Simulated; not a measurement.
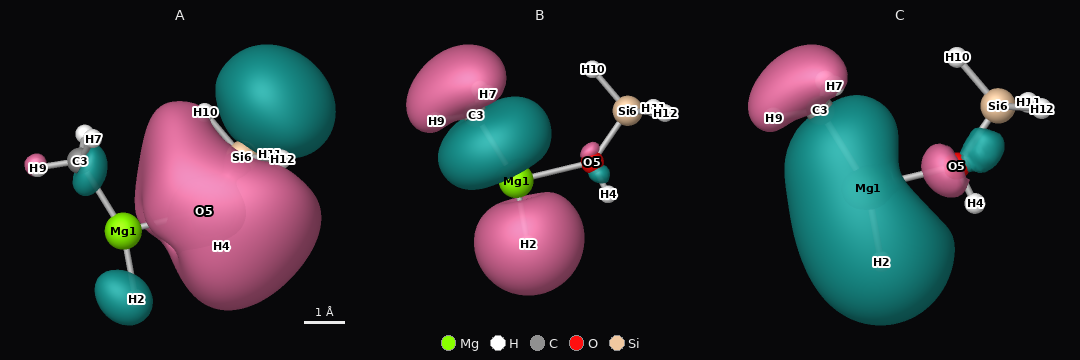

*CH$_{8}$MgOSi. Three frontier orbitals at ±0.06 Å⁻³ᐟ² (teal and pink are the two phases), in no order.*

The reactant side of a reaction path; geometry: PBE0-D4/def2-TZVP.

Computed with RKS PBE0-D4/def2-TZVPP.

Input

```
crystal:
  periodic: [false, false, false]
  atoms:
    - {symbol: Mg, position_ang: [0.790939, -1.370874, -0.458699]}
    - {symbol: H, position_ang: [1.205863, -1.931824, -2.053434]}
    - {symbol: C, position_ang: [0.647818, -1.356763, 1.633005]}
    - {symbol: H, position_ang: [-0.023877, 0.294051, -2.163946]}
    - {symbol: O, position_ang: [-0.135204, 0.383821, -1.210681]}
    - {symbol: Si, position_ang: [-0.925478, 1.736485, -0.602175]}
    - {symbol: H, position_ang: [1.151375, -0.487474, 2.074125]}
    - {symbol: H, position_ang: [-0.394066, -1.315505, 1.974350]}
    - {symbol: H, position_ang: [1.092903, -2.243254, 2.097854]}
    - {symbol: H, position_ang: [-0.913424, 1.554039, 0.861642]}
    - {symbol: H, position_ang: [-2.306159, 1.779919, -1.140521]}
    - {symbol: H, position_ang: [-0.190689, 2.957378, -1.011422]}
basis:
  gaussian: {orbitals: def2-TZVPP}
hamiltonian: {xc: pbe0, dispersion: d4}
output: {orbitals: {seedname: orbitals}}
```

Launched as:

```sh
dft run in.yaml --threads 4 --pin off --events-out ev --progress --plain --max-ram 9574MiB
```

### Order the three orbitals by energy and name them.

C is the HOMO−1 (−7.28 eV). Its weight (Hirshfeld) is mainly on H2 (about 40 %), Mg1 (about 35 %) and C3 (about 15 %). B is the HOMO (−6.18 eV). By Hirshfeld shares it lies mainly on C3 (about 45 %), H2 (about 20 %) and Mg1 (about 20 %). A is the LUMO (−0.84 eV). By Hirshfeld shares it lies mainly on Si6 (about 45 %), H4 (about 10 %), O5 (about 10 %) and Mg1 (about 10 %).

### What is the HOMO–LUMO gap?

5.34 eV between the orbital energies.

The PBE0-D4/def2-TZVPP run behind this (12 atoms in its input) needed 2.8 s on 4 threads of Arm Neoverse V1. The host was shared, so the time is rough. The program was a development build.
